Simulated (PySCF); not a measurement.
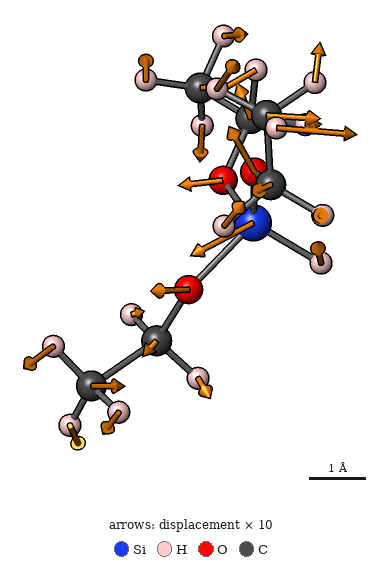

This is a relaxation of C$_{6}$H$_{16}$O$_{3}$Si. The starting structure is drawn; orange arrows show the displacements, magnified 10 times. The two geometries are superimposed by the best rigid fit.

The picture is a ball-and-stick view, seen from a free direction.

The start comes from GFN2-xTB. Its atoms were then displaced at random by about 0.03 Å.

The calculation used PBE0-D3(BJ)/def2-SVP geometry optimisation, gas phase in PySCF. 

What did the optimiser do to the structure, and how much energy did it gain?

Over 7 geometry steps the energy falls by 1.815 eV. The atom that moves furthest after the best rigid fit is an H atom (0.15 Å). Largest moves by element: H 0.15 Å, Si 0.14 Å, O 0.12 Å, C 0.11 Å. Among the contacts that change: O–Si 1.530 → 1.647 Å, C–O 1.515 → 1.409 Å, C–H 1.201 → 1.105 Å, C–H 1.010 → 1.100 Å. Bond angles that change, for instance: O–C–H 100.7° → 109.7°, Si–O–C 133.5° → 125.7°, H–C–H 116.1° → 108.6°.

Run time: the PBE0-D3(BJ)/def2-SVP geometry optimisation behind this (26 atoms in its input) needed 67 s (wall time) on 2 threads of AMD EPYC 9R45, with a peak memory of 1.4 GiB. The host was shared, so the time is rough.
